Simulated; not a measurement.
**Two runs on C4H9Cl3Si**

System: C4H9Cl3Si.
Method of run A: RKS PBE0-D4/def2-TZVP.

The geometry comes from this level: PBE-D4/def2-SVP. Text and figures count atoms from 1; the logs count them from 0 in places.

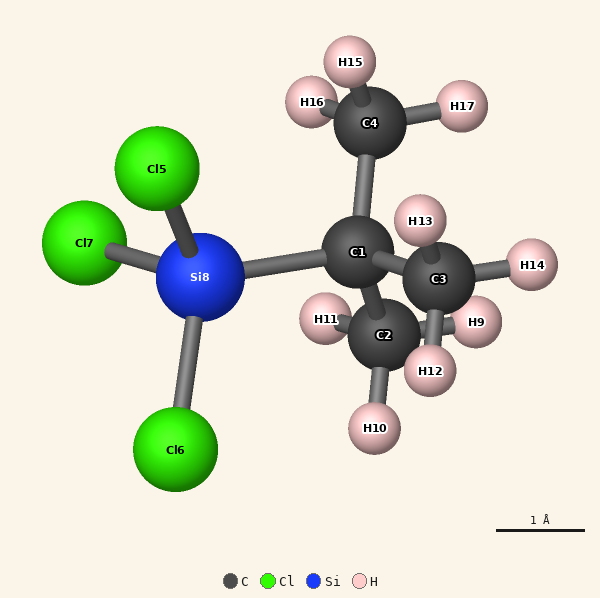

**Figure 1.** The input geometry (ball-and-stick view, seen at a tilt; atoms are numbered from 1 in the order of the input). Bond lengths as drawn: Cl–Si 2.08 Å, C–C 1.54 Å, C–H 1.11 Å and C–Si 1.90 Å.

The input, run A:
```yaml
crystal:
  periodic: [false, false, false]
  atoms:
    - {symbol: C, position_ang: [-0.000415, -0.000631, 0.164029]}
    - {symbol: C, position_ang: [-1.458918, 0.128802, 0.645159]}
    - {symbol: C, position_ang: [0.840715, 1.194216, 0.654230]}
    - {symbol: C, position_ang: [0.613659, -1.329992, 0.644935]}
    - {symbol: Cl, position_ang: [1.938036, -0.160738, -2.471907]}
    - {symbol: Cl, position_ang: [-0.813465, 1.767021, -2.471429]}
    - {symbol: Cl, position_ang: [-1.107279, -1.579685, -2.484284]}
    - {symbol: Si, position_ang: [0.004033, 0.006150, -1.736386]}
    - {symbol: H, position_ang: [-1.487779, 0.124943, 1.755934]}
    - {symbol: H, position_ang: [-1.923513, 1.073642, 0.297530]}
    - {symbol: H, position_ang: [-2.085761, -0.712885, 0.287267]}
    - {symbol: H, position_ang: [0.425020, 2.160521, 0.303613]}
    - {symbol: H, position_ang: [1.891306, 1.127033, 0.306128]}
    - {symbol: H, position_ang: [0.851722, 1.212694, 1.765183]}
    - {symbol: H, position_ang: [1.658324, -1.450874, 0.293465]}
    - {symbol: H, position_ang: [0.030077, -2.203749, 0.290818]}
    - {symbol: H, position_ang: [0.624219, -1.356467, 1.755725]}
basis:
  gaussian: {orbitals: def2-TZVP, initial_orbitals: start.molden}
hamiltonian: {xc: pbe0, dispersion: d4}
scf: {omitted_lower_state_checks: [starts]}
output: {orbitals: {seedname: orbitals}}
```

Launched with:
```bash
dft run in.yaml --threads 4 --pin off --events-out ev --progress --plain --max-ram 4787MiB
```

Hardware: 4 threads of Arm Neoverse V2, 23 GiB of memory available, shared host.

Output (run A):
```
Functional definition: PBE0
  parameter a = 0.25
  parameter kappa = 0.804
  parameter beta = 0.06672455060314922
  exchange = (1 - a)*pbe_x(kappa = kappa, mu = beta*pi^2/3) + a*exact_x
  correlation = pbe_c(beta = beta)
these checks for a lower state are left out or cut short: starts
2188 factors; their error is unknown
mean field evaluation 1: about -49563.1805 eV, gradient 2.6e2 eV
mean field evaluation 2: about -49622.3479 eV, gradient 9.4e1 eV
mean field evaluation 4: about -49717.3400 eV, gradient 4.7e1 eV
mean field evaluation 8: about -49727.5754 eV, gradient 1.7e-3 eV
mean field -49727.57543760 eV, -1827.4546907704 hartree, gradient 1.7e-5 eV, S^2 0.000000; 0 other end points of the search recorded, 0 dependent functions left out
reference -49727.57547582 eV, -1827.4546921751 hartree; 49, 49 occupied and 277, 277 virtual orbitals, 2188 factors
Total energy: -49728.11841248 eV, -1827.4746447293 hartree
Checks for a lower state left out: starts
```

The input of run B differs as follows (lines with − go, lines with + come):
```diff
-  gaussian: {orbitals: def2-TZVP, initial_orbitals: start.molden}
+  gaussian: {orbitals: def2-SVP, initial_orbitals: start.molden}
```

How does run B compare with run A?

The total energy of run B is 466.8 kcal/mol higher, which measures the change of settings and not a stability. The LUMO goes from −0.13 to 0.25 eV. The basis functions go from 326 to 173. On the same kind of shared host run B took about 0.28 times as long.

Output (run B):
```
Functional definition: PBE0
  parameter a = 0.25
  parameter kappa = 0.804
  parameter beta = 0.06672455060314922
  exchange = (1 - a)*pbe_x(kappa = kappa, mu = beta*pi^2/3) + a*exact_x
  correlation = pbe_c(beta = beta)
these checks for a lower state are left out or cut short: starts
1705 factors; integrals over basis functions are off by at most 1.1e-3 eV
mean field evaluation 1: about -49706.9071 eV, gradient 7.6e0 eV
mean field evaluation 2: about -49707.0682 eV, gradient 1.1e-1 eV
mean field evaluation 4: about -49707.3351 eV, gradient 1.8e-3 eV
mean field -49707.33512857 eV, -1826.7108731331 hartree, gradient 3.6e-5 eV, S^2 0.000000; 0 other end points of the search recorded, 0 dependent functions left out
reference -49707.33515744 eV, -1826.7108741942 hartree; 49, 49 occupied and 124, 124 virtual orbitals, 1705 factors
Total energy: -49707.87809410 eV, -1826.7308267484 hartree
Checks for a lower state left out: starts
```

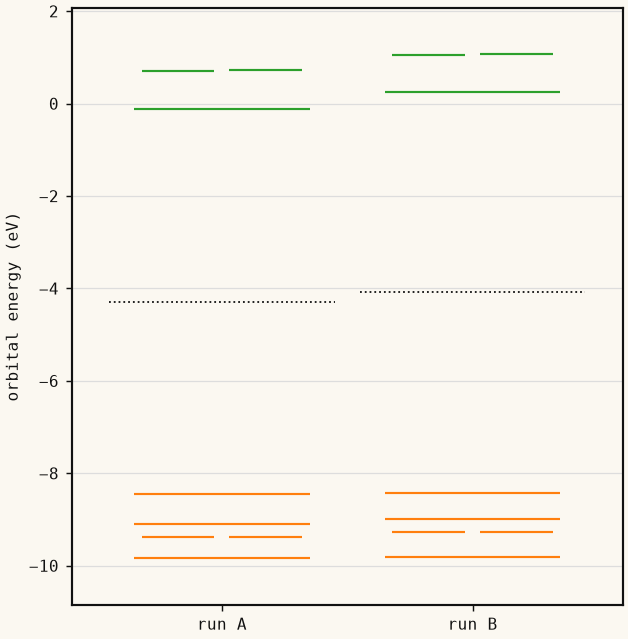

**Figure 2.** The five highest filled and three lowest empty orbital energies of the two runs; the dotted lines part filled from empty levels. The HOMO–LUMO gap is 8.33 eV in run A and 8.68 eV in run B.

The two runs side by side:

```csv
quantity,run A,run B
outcome,converged,converged
total energy (hartree),−1827.474645,−1826.730827
HOMO (eV),−8.45,−8.43
LUMO (eV),−0.13,0.25
basis functions,326,173
wall time (shared host),15 s,4.2 s
```
